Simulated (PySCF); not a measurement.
SiH3F: geometry relaxation

System: SiH3F.
Method: RKS PBE0-D4/def2-TZVP, density fitting (PySCF 2.14.0).

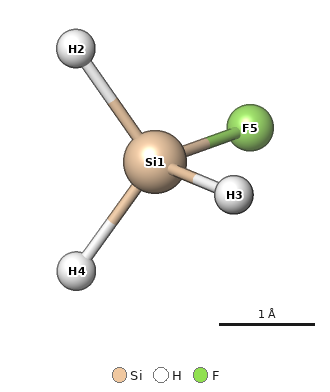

Fig. 1: The input geometry (ball-and-stick view, seen at a tilt; atoms are numbered from 1 in the order of the input).

Input:
```python
import json, numpy as np
from pyscf import gto, scf, dft, mp, cc
EV, BOHR = 27.211386245988, 0.529177210903
mol = gto.M(atom="""
Si -0.950265 0.400458 0.340960
H -0.589624 1.599156 -0.448091
H -1.675394 0.770411 1.577015
H -1.728857 -0.562332 -0.469457
F 0.419260 -0.326478 0.783532
""", basis="def2-tzvp", charge=0, spin=0, max_memory=7225, verbose=0)
def mean_field(mol, dm=None):
    mf = dft.RKS(mol, xc="pbe0").density_fit()
    mf.conv_tol = 1e-9; mf.grids.level = 4
    mf.kernel(dm0=dm)
    if not mf.converged: mf = mf.newton().run(mf.mo_coeff, mf.mo_occ)
    assert mf.converged
    return mf
def d4(mol):
    from pyscf.dispersion.dftd4 import DFTD4Dispersion
    real = gto.M(atom=[(mol.atom_pure_symbol(i), mol.atom_coord(i)) for i in range(5)], unit='B', charge=mol.charge, spin=None, basis='def2-svp', verbose=0)
    r = DFTD4Dispersion(real, xc="pbe0", atm=True).get_dispersion(grad=True); return r["energy"], r["gradient"]
def energy_and_gradient(mol, dm=None):
    mf = mean_field(mol, dm); e, g = d4(mol)
    return mf, (mf.e_tot + e) * EV, (mf.nuc_grad_method().kernel()[:5] + g) * EV / BOHR
out = {}
# rational-function steps on a BFGS-updated Hessian; the first Hessian (eV/A^2) comes from GFN2-xTB
H = np.load("h0.npy"); x = mol.atom_coords(unit="A").ravel(); dm = old = None; trust = 0.2; steps = []
for it in range(90):
    mol.set_geom_(x.reshape(-1, 3), unit="A"); mf, e, g = energy_and_gradient(mol, dm); g = g.ravel(); dm = mf.make_rdm1()
    print(f"relax step {it + 1}: E = {e:.6f} eV, largest force component {abs(g).max():.4f} eV/A", flush=True); steps.append([e, x.reshape(-1, 3).tolist(), (-g).reshape(-1, 3).tolist()])
    if abs(g).max() < 0.008: out['converged'] = True; break
    if old is not None:
        s, z = x - old[0], g - old[1]
        if s @ z > 1e-8: H = H + np.outer(z, z) / (s @ z) - np.outer(H @ s, H @ s) / (s @ H @ s)
        trust = max(0.03, trust / 2) if e > old[2] + 1e-4 else min(0.35, trust * 1.3)
    w, V = np.linalg.eigh(H); w = np.maximum(abs(w), 0.08); f = V.T @ g; M = np.diag(np.append(w, 0.0)); M[-1, :-1] = M[:-1, -1] = f
    dx = V @ (-f / (w - np.linalg.eigvalsh(M)[0])); big = np.linalg.norm(dx.reshape(-1, 3), axis=1).max(); dx *= min(1, trust / big)
    old = (x, g, e); x = x + dx
out.update(energy=e, forces=steps[-1][2], positions=steps[-1][1], steps=steps)
out['s2'] = mf.spin_square()[0]; out['nelec'] = mol.nelec
print(f"Total energy {out['energy']:.6f} eV, <S^2> {out['s2']:.4f}")
json.dump(out, open("out.json", "w"), default=float)
```

Run as:
```bash
OMP_NUM_THREADS=4 python run.py
```

What the program printed:
```
relax step 1: E = -10640.185653 eV, largest force component 0.4408 eV/A
relax step 2: E = -10640.189121 eV, largest force component 0.1085 eV/A
relax step 3: E = -10640.189439 eV, largest force component 0.0057 eV/A
```

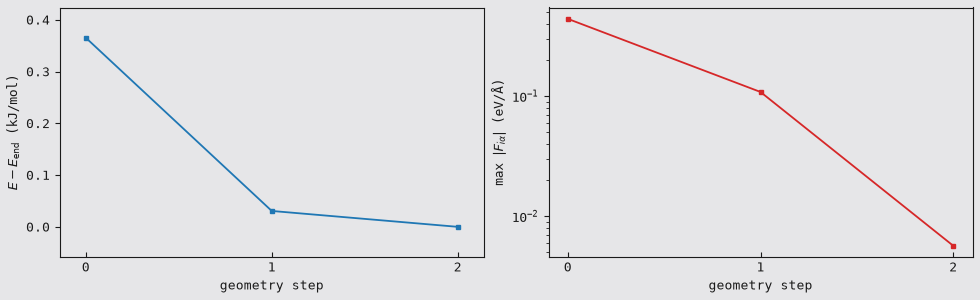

Fig. 2: Progress of the relaxation, step by step (the first geometry is step 0 here and step 1 in the log). The energy falls by 0.37 kJ/mol in 2 geometry steps. The largest force component goes from 0.44 to 0.0057 eV/Å. The largest move after the best rigid fit is that of Si1, 0.013 Å. Largest moves by element: Si 0.013 Å, H 0.007 Å, F 0.002 Å. Among the contacts that change: Si1–F5 1.612 → 1.600 Å. (Atoms are counted from 1 in the order of the input.)

```
Total energy -10640.189439 eV, <S^2> 0.0000
```

Trajectory as extended XYZ (Å, eV, eV/Å), 3 frames, from step=1 to step=3:
```
5
Properties=species:S:1:pos:R:3:forces:R:3 step=1 energy=-10640.18565
Si   -0.9503    0.4005    0.3410    0.4408  -0.2392   0.1691
H    -0.5896    1.5992   -0.4481   -0.0372   0.0323  -0.0245
H    -1.6754    0.7704    1.5770   -0.0552   0.0296  -0.0103
H    -1.7289   -0.5623   -0.4695   -0.0473   0.0156  -0.0239
F     0.4193   -0.3265    0.7835   -0.3038   0.1609  -0.1124
5
Properties=species:S:1:pos:R:3:forces:R:3 step=2 energy=-10640.18912
Si   -0.9413    0.3909    0.3434   -0.1085   0.0545  -0.0524
H    -0.5988    1.5966   -0.4481    0.0160  -0.0105   0.0085
H    -1.6829    0.7727    1.5688    0.0241  -0.0130   0.0082
H    -1.7451   -0.5499   -0.4732    0.0189  -0.0049   0.0104
F     0.4145   -0.3385    0.7702    0.0464  -0.0262   0.0237
5
Properties=species:S:1:pos:R:3:forces:R:3 step=3 energy=-10640.18944
Si   -0.9513    0.3929    0.3382   -0.0043  -0.0012   0.0003
H    -0.5989    1.5973   -0.4496   -0.0006   0.0009  -0.0008
H    -1.6822    0.7711    1.5703   -0.0031   0.0017  -0.0006
H    -1.7554   -0.5471   -0.4777   -0.0009   0.0022   0.0002
F     0.4033   -0.3437    0.7644    0.0057  -0.0033  -0.0006
```

Results in brief:

- outcome: converged
- total energy: −10640.1894 eV
- largest force (length of the vector) at the end: 0.007 eV/Å
- hardware: 4 threads of Arm Neoverse V2, 23 GiB of memory available, shared host
- wall time: 6.2 s (CPU time 19 s)
- peak memory: 0.83 GiB
